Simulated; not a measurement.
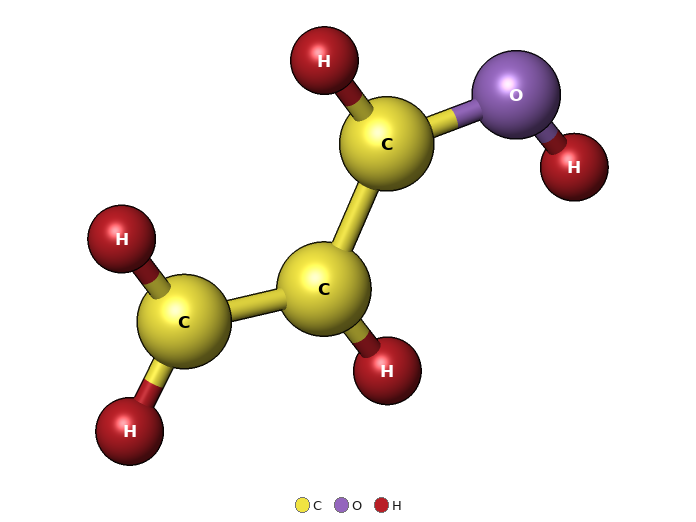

Source: calculation with the program.

Ball-and-stick drawing of a structure. Every bond is drawn as one stick, whatever its order.

State: charge +1, singlet.

> Give the formula.

C₃H₅O⁺, 9 atoms: 3 carbon, 5 hydrogen and 1 oxygen.

> What is the point group of this geometry?

Cs.

> Count the bonded pairs by element.

4 C–H, 2 C–C, 1 O–H, 1 C–O. Sticks follow a distance rule.

Cost: the PBE0-D4/def2-TZVP run behind this (9 atoms in its input) took 15 s of wall time on 2 threads of Arm Neoverse V2. The host was shared, and the program was a development build.
